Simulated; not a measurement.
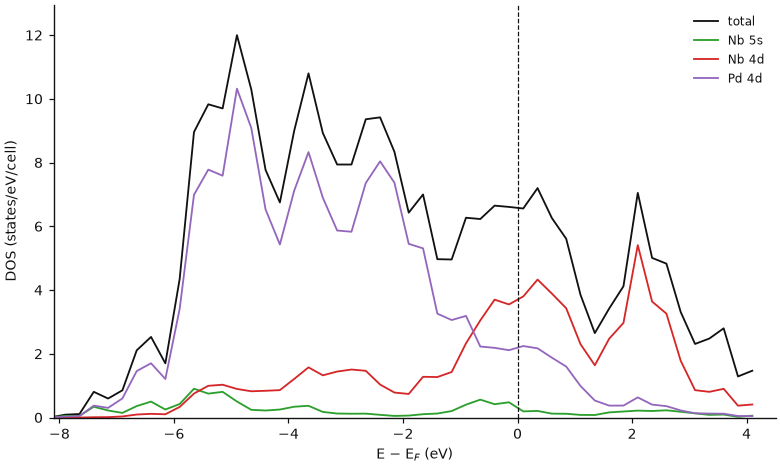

Density of states. Energies are counted from the Fermi level. The partial curves are projected on Löwdin-orthogonalised atomic shells.

System: NbPd$_{2}$, space group P1 (No. 1), 6 atoms in the cell.

```cif
data_structure
_symmetry_space_group_name_H-M 'P1'
_symmetry_Int_Tables_number 1
_cell_length_a 5.0012
_cell_length_b 5.0432
_cell_length_c 5.1537
_cell_angle_alpha 61.617
_cell_angle_beta 61.136
_cell_angle_gamma 61.055
_cell_volume 94.53
loop_
_atom_site_label
_atom_site_type_symbol
_atom_site_symmetry_multiplicity
_atom_site_Wyckoff_symbol
_atom_site_fract_x
_atom_site_fract_y
_atom_site_fract_z
_atom_site_occupancy
Nb1 Nb 1 a 0.00189 0.01526 0.99523 1
Nb2 Nb 1 a 0.74167 0.73883 0.77240 1
Pd1 Pd 1 a 0.37248 0.39185 0.87471 1
Pd2 Pd 1 a 0.38195 0.39266 0.36600 1
Pd3 Pd 1 a 0.37464 0.87135 0.38197 1
Pd4 Pd 1 a 0.87012 0.39955 0.36464 1
```

DFT with PBE, PAW plane waves, spin-orbit coupling, Ueff = 0.74 eV on Nb d, 5×4×4 k mesh, 420 eV cutoff, Gaussian smearing of 0.23 eV.

Q: What is the density of states at the Fermi level?

A: It is a metal. The density of states at the Fermi level is about 6.6 per eV and cell (mean within 0.25 eV), or 1.1 per atom.

Q: What carries the states at the Fermi level?

A: By projected weight, the states within 0.3 eV of the Fermi level are Nb 4d (60 %) and Pd 4d (35 %).

Q: Where is the centre of the Nb 4d band?

A: Over the range shown, the centre of the Nb 4d weight lies 0.2 eV below the Fermi level, and about 45 % of the shell is filled.

The run is magnetic, with a net spin moment of 1.7 μB a cell, so time reversal doesn't pair the spinor levels. The structure was built from a prototype or by substitution, so it need not be a known phase. The atoms aren't at rest in this cell (largest force 2.8 eV/Å), so the relaxed material can differ. Some starting moments didn't survive the run. The cell is at 12 GPa in this functional.

The run behind this (6 atoms in its input) took 3.5 min of wall time on 2 threads (processor not recorded). The program was a development build.
